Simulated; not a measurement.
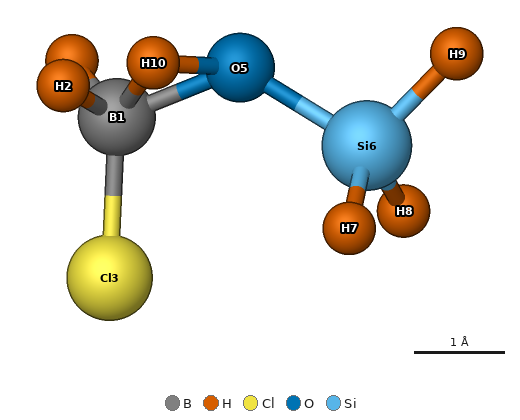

*The structure as given in the input (ball-and-stick view, seen at a tilt; atoms are numbered from 1 in the order of the input).*

Bond lengths as drawn: B–Cl 1.81 Å, B–H 1.19 to 1.41 Å, B–O 1.55 Å, H–O 1.24 Å, H–Si 1.48 to 1.49 Å and O–Si 1.70 Å.

## Molecular dynamics of BSiH6ClO (part 1 of 3)

The run: molecular dynamics of BSiH6ClO. Method and program: RKS PBE0/6-31G*.

It belongs to a series of runs on one base structure; here: dynamics from the highest image of the converged band. Figures and captions count atoms from 1; the log counts them from 0 in places.

Log
```
Engine: dft, aarch64-unknown-linux-gnu
Functional definition: PBE0
  parameter a = 0.25
  parameter kappa = 0.804
  parameter beta = 0.06672455060314922
  exchange = (1 - a)*pbe_x(kappa = kappa, mu = beta*pi^2/3) + a*exact_x
  correlation = pbe_c(beta = beta)
871 factors; integrals over basis functions are off by at most 5.4e-4 eV
mean field evaluation 1: about -23207.3518 eV, gradient 3.8e1 eV
mean field evaluation 2: about -23202.6149 eV, gradient 6.4e1 eV
mean field evaluation 4: about -23209.9062 eV, gradient 1.3e0 eV
mean field evaluation 8: about -23209.9323 eV, gradient 1.3e-2 eV
mean field -23209.93234468 eV, -852.9492814098 hartree, gradient 3.5e-5 eV, S^2 0.000000; 0 other end points of the search recorded, 0 dependent functions left out
the calculation of the forces begins
reference -23209.93237019 eV, -852.9492823473 hartree; 25, 25 occupied and 55, 55 virtual orbitals, 871 factors
md step     0: t =     0.00 fs  T =   300.0 K  F+E_penalty+E_count = -23209.93234468 eV  E_kin = 0.310224 eV  conserved = -23209.62212068 eV  (24 SCF iters)
these checks for a lower state are left out or cut short: starts, cluster_reference, orbital_swaps, neighbouring_geometries, increment
871 factors; integrals over basis functions are off by at most 5.4e-4 eV
mean field evaluation 16: about -23209.9290 eV, gradient 5.9e-1 eV
mean field -23209.93065450 eV, -852.9492192968 hartree, gradient 1.8e-5 eV, S^2 0.000000; 0 other end points of the search recorded, 0 dependent functions left out
the calculation of the forces begins
reference -23209.93067999 eV, -852.9492202337 hartree; 25, 25 occupied and 55, 55 virtual orbitals, 871 factors
md step     1: t =     0.50 fs  T =   298.4 K  F+E_penalty+E_count = -23209.93065450 eV  E_kin = 0.308544 eV  conserved = -23209.62211013 eV  (23 SCF iters)
[... from here on the SCF iterations and repeated set-up lines of each step are left out, up to the last step ...]
md step     2: t =     1.00 fs  T =   293.7 K  F+E_penalty+E_count = -23209.92578450 eV  E_kin = 0.303711 eV  conserved = -23209.62207354 eV  (23 SCF iters)
md step     3: t =     1.50 fs  T =   286.5 K  F+E_penalty+E_count = -23209.91832880 eV  E_kin = 0.296315 eV  conserved = -23209.62201415 eV  (23 SCF iters)
md step     4: t =     2.00 fs  T =   277.8 K  F+E_penalty+E_count = -23209.90924869 eV  E_kin = 0.287313 eV  conserved = -23209.62193576 eV  (23 SCF iters)
md step     5: t =     2.50 fs  T =   268.8 K  F+E_penalty+E_count = -23209.89980676 eV  E_kin = 0.277963 eV  conserved = -23209.62184350 eV  (29 SCF iters)
md step     6: t =     3.00 fs  T =   260.9 K  F+E_penalty+E_count = -23209.89148749 eV  E_kin = 0.269745 eV  conserved = -23209.62174267 eV  (29 SCF iters)
md step     7: t =     3.50 fs  T =   255.6 K  F+E_penalty+E_count = -23209.88591375 eV  E_kin = 0.264274 eV  conserved = -23209.62163980 eV  (28 SCF iters)
md step     8: t =     4.00 fs  T =   254.5 K  F+E_penalty+E_count = -23209.88475237 eV  E_kin = 0.263210 eV  conserved = -23209.62154285 eV  (28 SCF iters)
md step     9: t =     4.50 fs  T =   259.3 K  F+E_penalty+E_count = -23209.88959484 eV  E_kin = 0.268130 eV  conserved = -23209.62146486 eV  (28 SCF iters)
md step    10: t =     5.00 fs  T =   271.1 K  F+E_penalty+E_count = -23209.90177349 eV  E_kin = 0.280346 eV  conserved = -23209.62142734 eV  (28 SCF iters)
md step    11: t =     5.50 fs  T =   290.7 K  F+E_penalty+E_count = -23209.92206303 eV  E_kin = 0.300597 eV  conserved = -23209.62146560 eV  (29 SCF iters)
md step    12: t =     6.00 fs  T =   317.8 K  F+E_penalty+E_count = -23209.95021411 eV  E_kin = 0.328588 eV  conserved = -23209.62162628 eV  (29 SCF iters)
md step    13: t =     6.50 fs  T =   350.5 K  F+E_penalty+E_count = -23209.98436098 eV  E_kin = 0.362410 eV  conserved = -23209.62195057 eV  (29 SCF iters)
md step    14: t =     7.00 fs  T =   385.1 K  F+E_penalty+E_count = -23210.02060051 eV  E_kin = 0.398181 eV  conserved = -23209.62241925 eV  (29 SCF iters)
md step    15: t =     7.50 fs  T =   416.5 K  F+E_penalty+E_count = -23210.05357468 eV  E_kin = 0.430721 eV  conserved = -23209.62285350 eV  (29 SCF iters)
md step    16: t =     8.00 fs  T =   441.5 K  F+E_penalty+E_count = -23210.07938229 eV  E_kin = 0.456521 eV  conserved = -23209.62286080 eV  (29 SCF iters)
md step    17: t =     8.50 fs  T =   463.3 K  F+E_penalty+E_count = -23210.10117073 eV  E_kin = 0.479093 eV  conserved = -23209.62207768 eV  (25 SCF iters)
md step    18: t =     9.00 fs  T =   495.6 K  F+E_penalty+E_count = -23210.13335067 eV  E_kin = 0.512529 eV  conserved = -23209.62082145 eV  (28 SCF iters)
md step    19: t =     9.50 fs  T =   556.3 K  F+E_penalty+E_count = -23210.19559962 eV  E_kin = 0.575298 eV  conserved = -23209.62030181 eV  (29 SCF iters)
md step    20: t =    10.00 fs  T =   651.9 K  F+E_penalty+E_count = -23210.29540790 eV  E_kin = 0.674093 eV  conserved = -23209.62131455 eV  (29 SCF iters)
md step    21: t =    10.50 fs  T =   768.3 K  F+E_penalty+E_count = -23210.41749410 eV  E_kin = 0.794464 eV  conserved = -23209.62302975 eV  (29 SCF iters)
md step    22: t =    11.00 fs  T =   881.5 K  F+E_penalty+E_count = -23210.53561448 eV  E_kin = 0.911555 eV  conserved = -23209.62405994 eV  (29 SCF iters)
md step    23: t =    11.50 fs  T =   975.5 K  F+E_penalty+E_count = -23210.63272590 eV  E_kin = 1.008763 eV  conserved = -23209.62396328 eV  (29 SCF iters)
md step    24: t =    12.00 fs  T =  1049.7 K  F+E_penalty+E_count = -23210.70861340 eV  E_kin = 1.085434 eV  conserved = -23209.62317951 eV  (29 SCF iters)
md step    25: t =    12.50 fs  T =  1114.0 K  F+E_penalty+E_count = -23210.77427512 eV  E_kin = 1.151974 eV  conserved = -23209.62230064 eV  (29 SCF iters)
md step    26: t =    13.00 fs  T =  1181.1 K  F+E_penalty+E_count = -23210.84302149 eV  E_kin = 1.221307 eV  conserved = -23209.62171439 eV  (29 SCF iters)
md step    27: t =    13.50 fs  T =  1259.6 K  F+E_penalty+E_count = -23210.92410724 eV  E_kin = 1.302493 eV  conserved = -23209.62161379 eV  (28 SCF iters)
md step    28: t =    14.00 fs  T =  1351.2 K  F+E_penalty+E_count = -23211.01934878 eV  E_kin = 1.397264 eV  conserved = -23209.62208519 eV  (28 SCF iters)
md step    29: t =    14.50 fs  T =  1449.2 K  F+E_penalty+E_count = -23211.12167204 eV  E_kin = 1.498550 eV  conserved = -23209.62312175 eV  (28 SCF iters)
md step    30: t =    15.00 fs  T =  1538.6 K  F+E_penalty+E_count = -23211.21551099 eV  E_kin = 1.591005 eV  conserved = -23209.62450571 eV  (28 SCF iters)
md step    31: t =    15.50 fs  T =  1600.7 K  F+E_penalty+E_count = -23211.28085379 eV  E_kin = 1.655260 eV  conserved = -23209.62559339 eV  (27 SCF iters)
md step    32: t =    16.00 fs  T =  1623.0 K  F+E_penalty+E_count = -23211.30368241 eV  E_kin = 1.678333 eV  conserved = -23209.62534901 eV  (27 SCF iters)
md step    33: t =    16.50 fs  T =  1612.6 K  F+E_penalty+E_count = -23211.29087604 eV  E_kin = 1.667536 eV  conserved = -23209.62334005 eV  (28 SCF iters)
md step    34: t =    17.00 fs  T =  1598.5 K  F+E_penalty+E_count = -23211.27414436 eV  E_kin = 1.652930 eV  conserved = -23209.62121394 eV  (28 SCF iters)
md step    35: t =    17.50 fs  T =  1608.6 K  F+E_penalty+E_count = -23211.28485145 eV  E_kin = 1.663441 eV  conserved = -23209.62141024 eV  (25 SCF iters)
md step    36: t =    18.00 fs  T =  1641.1 K  F+E_penalty+E_count = -23211.32056549 eV  E_kin = 1.697072 eV  conserved = -23209.62349330 eV  (28 SCF iters)
md step    37: t =    18.50 fs  T =  1669.1 K  F+E_penalty+E_count = -23211.35091652 eV  E_kin = 1.726025 eV  conserved = -23209.62489114 eV  (28 SCF iters)
md step    38: t =    19.00 fs  T =  1671.9 K  F+E_penalty+E_count = -23211.35343861 eV  E_kin = 1.728901 eV  conserved = -23209.62453770 eV  (29 SCF iters)
md step    39: t =    19.50 fs  T =  1651.6 K  F+E_penalty+E_count = -23211.33104495 eV  E_kin = 1.707864 eV  conserved = -23209.62318067 eV  (28 SCF iters)
md step    40: t =    20.00 fs  T =  1625.8 K  F+E_penalty+E_count = -23211.30299955 eV  E_kin = 1.681188 eV  conserved = -23209.62181181 eV  (28 SCF iters)
md step    41: t =    20.50 fs  T =  1614.1 K  F+E_penalty+E_count = -23211.29007006 eV  E_kin = 1.669108 eV  conserved = -23209.62096230 eV  (28 SCF iters)
md step    42: t =    21.00 fs  T =  1629.2 K  F+E_penalty+E_count = -23211.30556406 eV  E_kin = 1.684770 eV  conserved = -23209.62079438 eV  (29 SCF iters)
md step    43: t =    21.50 fs  T =  1673.7 K  F+E_penalty+E_count = -23211.35210159 eV  E_kin = 1.730786 eV  conserved = -23209.62131544 eV  (29 SCF iters)
md step    44: t =    22.00 fs  T =  1739.5 K  F+E_penalty+E_count = -23211.42127523 eV  E_kin = 1.798822 eV  conserved = -23209.62245291 eV  (28 SCF iters)
md step    45: t =    22.50 fs  T =  1809.5 K  F+E_penalty+E_count = -23211.49510109 eV  E_kin = 1.871145 eV  conserved = -23209.62395574 eV  (28 SCF iters)
md step    46: t =    23.00 fs  T =  1862.0 K  F+E_penalty+E_count = -23211.55066511 eV  E_kin = 1.925480 eV  conserved = -23209.62518516 eV  (28 SCF iters)
md step    47: t =    23.50 fs  T =  1881.4 K  F+E_penalty+E_count = -23211.57063253 eV  E_kin = 1.945511 eV  conserved = -23209.62512202 eV  (28 SCF iters)
md step    48: t =    24.00 fs  T =  1871.1 K  F+E_penalty+E_count = -23211.55811827 eV  E_kin = 1.934826 eV  conserved = -23209.62329232 eV  (28 SCF iters)
md step    49: t =    24.50 fs  T =  1856.9 K  F+E_penalty+E_count = -23211.54138062 eV  E_kin = 1.920135 eV  conserved = -23209.62124538 eV  (28 SCF iters)
md step    50: t =    25.00 fs  T =  1864.9 K  F+E_penalty+E_count = -23211.54993492 eV  E_kin = 1.928483 eV  conserved = -23209.62145223 eV  (28 SCF iters)
md step    51: t =    25.50 fs  T =  1892.4 K  F+E_penalty+E_count = -23211.58054529 eV  E_kin = 1.956897 eV  conserved = -23209.62364802 eV  (28 SCF iters)
md step    52: t =    26.00 fs  T =  1910.4 K  F+E_penalty+E_count = -23211.60079372 eV  E_kin = 1.975520 eV  conserved = -23209.62527382 eV  (28 SCF iters)
md step    53: t =    26.50 fs  T =  1894.9 K  F+E_penalty+E_count = -23211.58461178 eV  E_kin = 1.959485 eV  conserved = -23209.62512666 eV  (25 SCF iters)
md step    54: t =    27.00 fs  T =  1844.9 K  F+E_penalty+E_count = -23211.53161679 eV  E_kin = 1.907757 eV  conserved = -23209.62385972 eV  (28 SCF iters)
md step    55: t =    27.50 fs  T =  1776.6 K  F+E_penalty+E_count = -23211.45954865 eV  E_kin = 1.837099 eV  conserved = -23209.62244938 eV  (28 SCF iters)
md step    56: t =    28.00 fs  T =  1710.0 K  F+E_penalty+E_count = -23211.38975049 eV  E_kin = 1.768308 eV  conserved = -23209.62144242 eV  (28 SCF iters)
md step    57: t =    28.50 fs  T =  1660.4 K  F+E_penalty+E_count = -23211.33799151 eV  E_kin = 1.716967 eV  conserved = -23209.62102421 eV  (29 SCF iters)
md step    58: t =    29.00 fs  T =  1634.0 K  F+E_penalty+E_count = -23211.31086646 eV  E_kin = 1.689635 eV  conserved = -23209.62123123 eV  (30 SCF iters)
md step    59: t =    29.50 fs  T =  1627.5 K  F+E_penalty+E_count = -23211.30497417 eV  E_kin = 1.682944 eV  conserved = -23209.62203015 eV  (29 SCF iters)
md step    60: t =    30.00 fs  T =  1629.0 K  F+E_penalty+E_count = -23211.30772560 eV  E_kin = 1.684502 eV  conserved = -23209.62322373 eV  (28 SCF iters)
md step    61: t =    30.50 fs  T =  1621.6 K  F+E_penalty+E_count = -23211.30114285 eV  E_kin = 1.676908 eV  conserved = -23209.62423510 eV  (28 SCF iters)
md step    62: t =    31.00 fs  T =  1593.1 K  F+E_penalty+E_count = -23211.27144971 eV  E_kin = 1.647372 eV  conserved = -23209.62407791 eV  (28 SCF iters)
md step    63: t =    31.50 fs  T =  1548.6 K  F+E_penalty+E_count = -23211.22356392 eV  E_kin = 1.601357 eV  conserved = -23209.62220659 eV  (29 SCF iters)
md step    64: t =    32.00 fs  T =  1515.2 K  F+E_penalty+E_count = -23211.18690138 eV  E_kin = 1.566871 eV  conserved = -23209.62003044 eV  (24 SCF iters)
md step    65: t =    32.50 fs  T =  1521.4 K  F+E_penalty+E_count = -23211.19329257 eV  E_kin = 1.573225 eV  conserved = -23209.62006802 eV  (23 SCF iters)
md step    66: t =    33.00 fs  T =  1566.5 K  F+E_penalty+E_count = -23211.24217869 eV  E_kin = 1.619904 eV  conserved = -23209.62227438 eV  (23 SCF iters)
md step    67: t =    33.50 fs  T =  1621.8 K  F+E_penalty+E_count = -23211.30121583 eV  E_kin = 1.677101 eV  conserved = -23209.62411435 eV  (29 SCF iters)
md step    68: t =    34.00 fs  T =  1660.5 K  F+E_penalty+E_count = -23211.34136085 eV  E_kin = 1.717126 eV  conserved = -23209.62423481 eV  (29 SCF iters)
md step    69: t =    34.50 fs  T =  1677.8 K  F+E_penalty+E_count = -23211.35821371 eV  E_kin = 1.735001 eV  conserved = -23209.62321260 eV  (29 SCF iters)
md step    70: t =    35.00 fs  T =  1686.2 K  F+E_penalty+E_count = -23211.36570247 eV  E_kin = 1.743669 eV  conserved = -23209.62203355 eV  (28 SCF iters)
md step    71: t =    35.50 fs  T =  1702.3 K  F+E_penalty+E_count = -23211.38156711 eV  E_kin = 1.760303 eV  conserved = -23209.62126397 eV  (29 SCF iters)
md step    72: t =    36.00 fs  T =  1737.6 K  F+E_penalty+E_count = -23211.41791918 eV  E_kin = 1.796827 eV  conserved = -23209.62109252 eV  (26 SCF iters)
md step    73: t =    36.50 fs  T =  1794.9 K  F+E_penalty+E_count = -23211.47758707 eV  E_kin = 1.856043 eV  conserved = -23209.62154456 eV  (29 SCF iters)
md step    74: t =    37.00 fs  T =  1867.2 K  F+E_penalty+E_count = -23211.55344189 eV  E_kin = 1.930868 eV  conserved = -23209.62257378 eV  (28 SCF iters)
md step    75: t =    37.50 fs  T =  1939.3 K  F+E_penalty+E_count = -23211.62937027 eV  E_kin = 2.005384 eV  conserved = -23209.62398598 eV  (28 SCF iters)
md step    76: t =    38.00 fs  T =  1991.0 K  F+E_penalty+E_count = -23211.68404208 eV  E_kin = 2.058821 eV  conserved = -23209.62522060 eV  (28 SCF iters)
md step    77: t =    38.50 fs  T =  2006.6 K  F+E_penalty+E_count = -23211.70028485 eV  E_kin = 2.074990 eV  conserved = -23209.62529526 eV  (29 SCF iters)
md step    78: t =    39.00 fs  T =  1988.3 K  F+E_penalty+E_count = -23211.67962278 eV  E_kin = 2.056030 eV  conserved = -23209.62359276 eV  (29 SCF iters)
md step    79: t =    39.50 fs  T =  1961.0 K  F+E_penalty+E_count = -23211.64923735 eV  E_kin = 2.027845 eV  conserved = -23209.62139224 eV  (28 SCF iters)
md step    80: t =    40.00 fs  T =  1953.8 K  F+E_penalty+E_count = -23211.64159577 eV  E_kin = 2.020346 eV  conserved = -23209.62124981 eV  (28 SCF iters)
md step    81: t =    40.50 fs  T =  1968.6 K  F+E_penalty+E_count = -23211.65898599 eV  E_kin = 2.035654 eV  conserved = -23209.62333165 eV  (29 SCF iters)
md step    82: t =    41.00 fs  T =  1978.7 K  F+E_penalty+E_count = -23211.67128684 eV  E_kin = 2.046150 eV  conserved = -23209.62513655 eV  (29 SCF iters)
md step    83: t =    41.50 fs  T =  1958.5 K  F+E_penalty+E_count = -23211.65043648 eV  E_kin = 2.025260 eV  conserved = -23209.62517694 eV  (29 SCF iters)
md step    84: t =    42.00 fs  T =  1904.7 K  F+E_penalty+E_count = -23211.59352943 eV  E_kin = 1.969568 eV  conserved = -23209.62396111 eV  (29 SCF iters)
md step    85: t =    42.50 fs  T =  1832.6 K  F+E_penalty+E_count = -23211.51759045 eV  E_kin = 1.895094 eV  conserved = -23209.62249671 eV  (29 SCF iters)
md step    86: t =    43.00 fs  T =  1763.3 K  F+E_penalty+E_count = -23211.44482891 eV  E_kin = 1.823431 eV  conserved = -23209.62139801 eV  (29 SCF iters)
md step    87: t =    43.50 fs  T =  1713.2 K  F+E_penalty+E_count = -23211.39249785 eV  E_kin = 1.771604 eV  conserved = -23209.62089366 eV  (29 SCF iters)
md step    88: t =    44.00 fs  T =  1690.0 K  F+E_penalty+E_count = -23211.36860115 eV  E_kin = 1.747561 eV  conserved = -23209.62104056 eV  (29 SCF iters)
md step    89: t =    44.50 fs  T =  1691.3 K  F+E_penalty+E_count = -23211.37071245 eV  E_kin = 1.748893 eV  conserved = -23209.62181968 eV  (29 SCF iters)
md step    90: t =    45.00 fs  T =  1705.4 K  F+E_penalty+E_count = -23211.38652843 eV  E_kin = 1.763472 eV  conserved = -23209.62305662 eV  (29 SCF iters)
md step    91: t =    45.50 fs  T =  1714.6 K  F+E_penalty+E_count = -23211.39727569 eV  E_kin = 1.773060 eV  conserved = -23209.62421617 eV  (26 SCF iters)
md step    92: t =    46.00 fs  T =  1704.3 K  F+E_penalty+E_count = -23211.38672151 eV  E_kin = 1.762394 eV  conserved = -23209.62432721 eV  (29 SCF iters)
md step    93: t =    46.50 fs  T =  1675.8 K  F+E_penalty+E_count = -23211.35566533 eV  E_kin = 1.732958 eV  conserved = -23209.62270726 eV  (29 SCF iters)
md step    94: t =    47.00 fs  T =  1653.1 K  F+E_penalty+E_count = -23211.32991900 eV  E_kin = 1.709402 eV  conserved = -23209.62051703 eV  (30 SCF iters)
md step    95: t =    47.50 fs  T =  1664.5 K  F+E_penalty+E_count = -23211.34152028 eV  E_kin = 1.721178 eV  conserved = -23209.62034209 eV  (29 SCF iters)
md step    96: t =    48.00 fs  T =  1711.8 K  F+E_penalty+E_count = -23211.39272077 eV  E_kin = 1.770170 eV  conserved = -23209.62255125 eV  (29 SCF iters)
md step    97: t =    48.50 fs  T =  1766.2 K  F+E_penalty+E_count = -23211.45104672 eV  E_kin = 1.826362 eV  conserved = -23209.62468437 eV  (29 SCF iters)
md step    98: t =    49.00 fs  T =  1796.8 K  F+E_penalty+E_count = -23211.48314876 eV  E_kin = 1.858045 eV  conserved = -23209.62510378 eV  (29 SCF iters)
md step    99: t =    49.50 fs  T =  1794.6 K  F+E_penalty+E_count = -23211.47995198 eV  E_kin = 1.855748 eV  conserved = -23209.62420443 eV  (28 SCF iters)
md step   100: t =    50.00 fs  T =  1769.9 K  F+E_penalty+E_count = -23211.45320653 eV  E_kin = 1.830241 eV  conserved = -23209.62296548 eV  (28 SCF iters)
md step   101: t =    50.50 fs  T =  1740.0 K  F+E_penalty+E_count = -23211.42132507 eV  E_kin = 1.799325 eV  conserved = -23209.62199981 eV  (29 SCF iters)
md step   102: t =    51.00 fs  T =  1719.2 K  F+E_penalty+E_count = -23211.39931663 eV  E_kin = 1.777781 eV  conserved = -23209.62153573 eV  (29 SCF iters)
md step   103: t =    51.50 fs  T =  1714.4 K  F+E_penalty+E_count = -23211.39447396 eV  E_kin = 1.772838 eV  conserved = -23209.62163557 eV  (29 SCF iters)
md step   104: t =    52.00 fs  T =  1724.0 K  F+E_penalty+E_count = -23211.40507585 eV  E_kin = 1.782779 eV  conserved = -23209.62229676 eV  (29 SCF iters)
md step   105: t =    52.50 fs  T =  1738.0 K  F+E_penalty+E_count = -23211.42062912 eV  E_kin = 1.797247 eV  conserved = -23209.62338215 eV  (28 SCF iters)
md step   106: t =    53.00 fs  T =  1740.9 K  F+E_penalty+E_count = -23211.42468256 eV  E_kin = 1.800274 eV  conserved = -23209.62440822 eV  (28 SCF iters)
md step   107: t =    53.50 fs  T =  1720.0 K  F+E_penalty+E_count = -23211.40304890 eV  E_kin = 1.778607 eV  conserved = -23209.62444161 eV  (28 SCF iters)
md step   108: t =    54.00 fs  T =  1677.9 K  F+E_penalty+E_count = -23211.35779842 eV  E_kin = 1.735034 eV  conserved = -23209.62276423 eV  (28 SCF iters)
md step   109: t =    54.50 fs  T =  1639.6 K  F+E_penalty+E_count = -23211.31587733 eV  E_kin = 1.695457 eV  conserved = -23209.62042071 eV  (28 SCF iters)
md step   110: t =    55.00 fs  T =  1636.1 K  F+E_penalty+E_count = -23211.31186096 eV  E_kin = 1.691864 eV  conserved = -23209.61999676 eV  (26 SCF iters)
md step   111: t =    55.50 fs  T =  1672.8 K  F+E_penalty+E_count = -23211.35180484 eV  E_kin = 1.729767 eV  conserved = -23209.62203759 eV  (29 SCF iters)
```

The PBE0/6-31G* dynamics run behind this (10 atoms in its input) took 12 min (wall time) on one thread of Arm Neoverse V1, with a peak memory of 0.16 GiB. The command was `dft run input.yaml --threads 1 --pin off --max-ram 2048MiB --backend cpu --events-out ev --progress --plain --runs-dir out`. The host was shared, and the program was a development build.
